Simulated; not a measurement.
## Electronic structure of CH3GaO···HCl in real space

Input

```
crystal:
  periodic: [false, false, false]
  atoms:
    - { symbol: Ga, position_ang: [-0.965984, -0.402099, 0.708913] }
    - { symbol: Cl, position_ang: [2.417006, -1.390338, 0.395299] }
    - { symbol: O, position_ang: [-1.395605, 0.404856, -0.96959] }
    - { symbol: C, position_ang: [-0.134641, 0.843852, -0.582989] }
    - { symbol: H, position_ang: [1.427746, -0.517949, 0.575573] }
    - { symbol: H, position_ang: [-2.05932, -1.326004, 1.311468] }
    - { symbol: H, position_ang: [-0.029465, 1.90772, -0.270081] }
    - { symbol: H, position_ang: [0.740162, 0.480061, -1.168593] }
basis:
  gaussian: { orbitals: def2-SVP }
hamiltonian:
  xc: pbe
relax:
  f_tol: 0.03
  max_steps: 50
output:
  orbitals: {}
```

Command:

```sh
dft run input.yaml --threads 2 --pin off --max-ram 3072MiB --backend cpu --events-out ev --progress --plain --runs-dir out
```

The fields are those of the relaxed geometry.

Method: RKS PBE/def2-SVP.

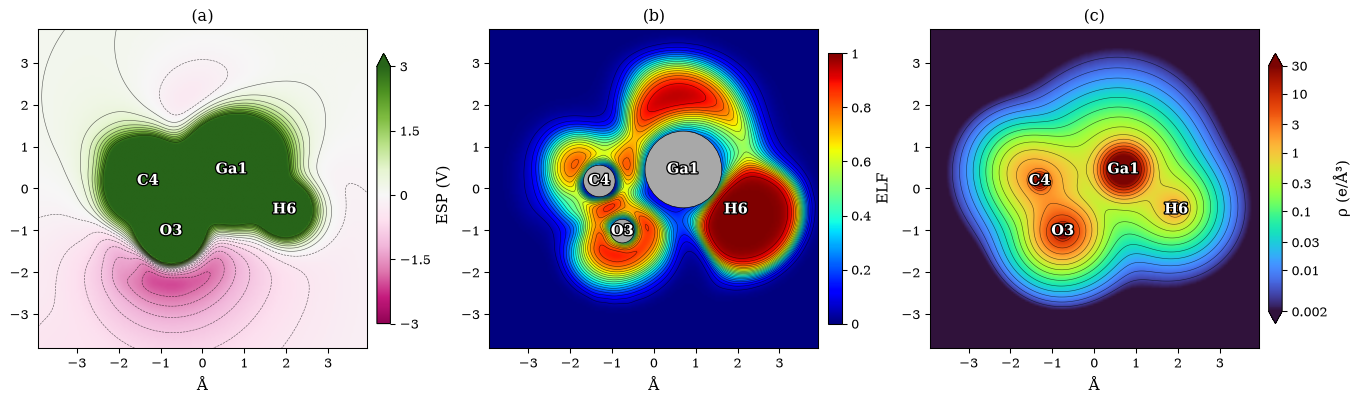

Figure 1. (a) molecular electrostatic potential; (b) electron localisation function; (c) electron density on the plane of atoms O3, Ga1 and H6. Grey discs cover the atomic cores in the ELF map.

**What does the map show?**

- The section cuts through Ga, O, C and H sites.
- C–O (1.33 Å): ρ is about 2.5 e/Å³ halfway; the ELF peaks at about 0.85 between the atoms: a polar covalent bond.
- C–Ga (2.03 Å): the density is about 0.61 e/Å³ at the midpoint; the ELF peaks at about 0.75 in the valence shell of C, 0.7 Å from its nucleus, and is about 0.40 at the midpoint.
- Ga–O (2.07 Å): ρ at the midpoint is about 0.46 e/Å³; the ELF peaks at about 0.80 in the valence shell of O, 0.5 Å from its nucleus, and is about 0.15 at the midpoint.
- Ga–H (1.58 Å): ρ is about 0.94 e/Å³ halfway; the ELF climbs to about 1 towards the hydrogen.
- The ELF also peaks beside O3, away from the bonds: lone-pair regions.
- Outside the dense part of the complex the potential is most negative (−2.1 V) near O3.

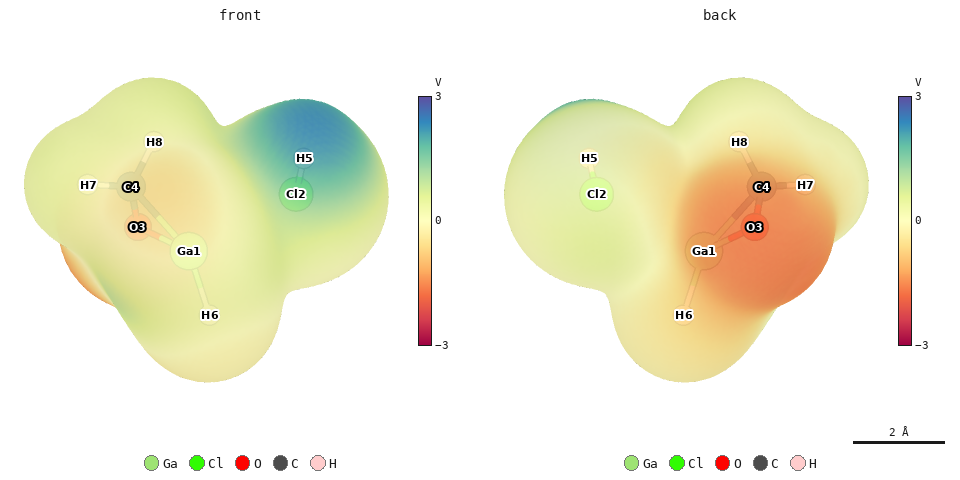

Figure 2. The electrostatic potential painted on the density surface at 0.001 e/bohr³, seen from the front and from behind; red is negative and blue positive.

**Which sites attract a positive test charge, and which a negative one?**

A positive charge is drawn to the negative regions and a negative charge to the positive ones. The most negative region (about −1.7 V) lies over O3, the most positive (about +2.3 V) over H5. Cl2 shows a σ-hole: about +0.5 V at the tip opposite its bond, against about +0.1 V on its flanks. O3 is a likely acceptor of a hydrogen bond.

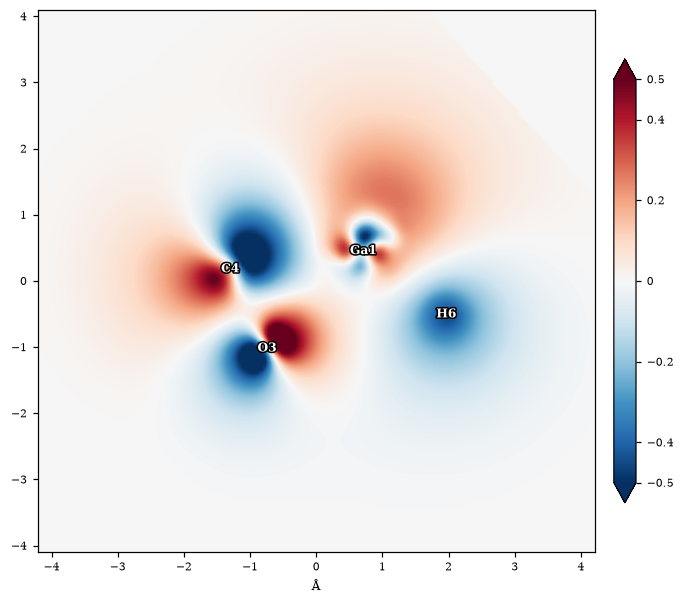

Figure 3. The LUMO on the plane of atoms O3, Ga1 and H6 (values in Å⁻³ᐟ²; the overall sign is arbitrary).

**What is the character of this orbital?**

By Hirshfeld shares it lies mainly on Ga1 (about 35 %), C4 (about 25 %), O3 (about 15 %) and H6 (about 10 %). Its energy is −2.08 eV.

The PBE/def2-SVP relaxation behind this (8 atoms in its input) took 83 s of wall time on 2 threads of Arm Neoverse V1, with a peak memory of 0.15 GiB. The host was shared, so the time is rough. The program was a development build.
